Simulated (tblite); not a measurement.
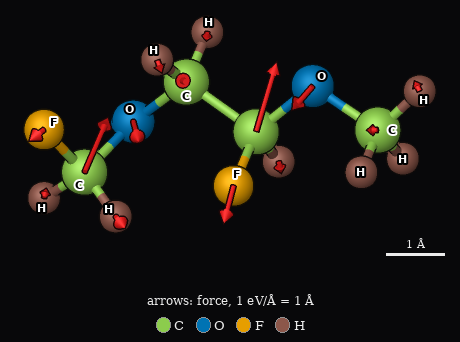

Starting geometry of C4H8F2O2 with the computed forces as red arrows. The picture is a ball-and-stick view, seen at a tilt.

Method: GFN2-xTB geometry optimisation, gas phase in tblite 0.8.0. 

**Is this structure relaxed? If not, where do the atoms go?**

It isn't relaxed: the largest force vector, on a C atom, is 1.36 eV/Å. The final displacements have little in common with the starting forces (cosine between the two patterns 0.13). An F atom moves most after the best rigid fit: 0.46 Å. By element the largest moves are F 0.46 Å, H 0.30 Å, C 0.13 Å, O 0.09 Å. Among the contacts that change: C–O 1.414 → 1.373 Å, C–F 1.357 → 1.394 Å, C–O 1.440 → 1.416 Å, C–H 1.082 → 1.099 Å. Among the angles between lasting bonds that change: F–C–H 109.3° → 105.9°, O–C–F 107.6° → 110.7°, F–C–H 107.5° → 104.5°. The energy falls by 3.43 kcal/mol in 68 geometry steps.

Time and hardware: the GFN2-xTB geometry optimisation behind this (16 atoms in its input) took 0.29 s on one thread of Arm Neoverse V2, with a peak memory of 0.18 GiB. The host was shared with other jobs, which can slow a run.
